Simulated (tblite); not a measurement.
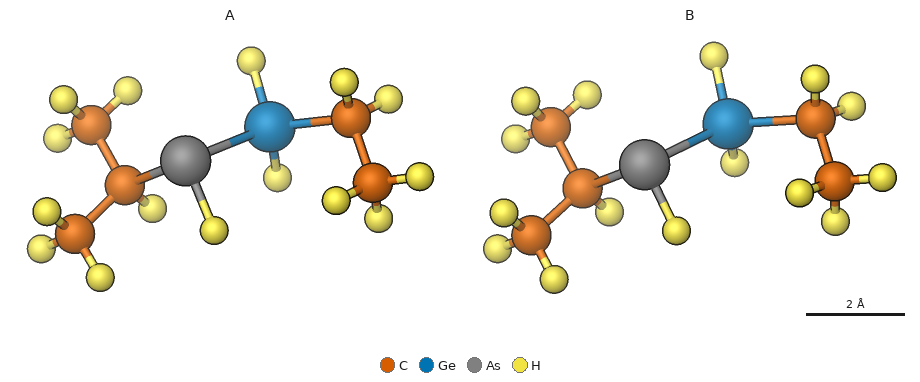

Two geometries of C₅H₁₅AsGe, drawn at one scale. One is the start of a relaxation, the other its converged end. The picture is a ball-and-stick view, seen at a tilt.

Theory: GFN2-xTB geometry optimisation, gas phase in tblite. 

> Which one is relaxed?

Structure B is the relaxed one. The atom that moves furthest after the best rigid fit is an H atom (0.33 Å). By element the largest moves are H 0.33 Å, C 0.10 Å, Ge 0.10 Å, As 0.08 Å. Among the contacts that change: C–Ge 1.932 → 1.994 Å, As–H 1.554 → 1.511 Å, As–C 1.971 → 2.012 Å, C–H 1.117 → 1.091 Å. Bond angles that change, for instance: H–Ge–H 108.8° → 101.3°, C–Ge–As 110.3° → 114.3°, As–Ge–H 109.1° → 112.9°. Over 84 geometry steps the energy falls by 17.8 kJ/mol. Cost: 0.73 s on 1 thread of Arm Neoverse V1, on a shared host.
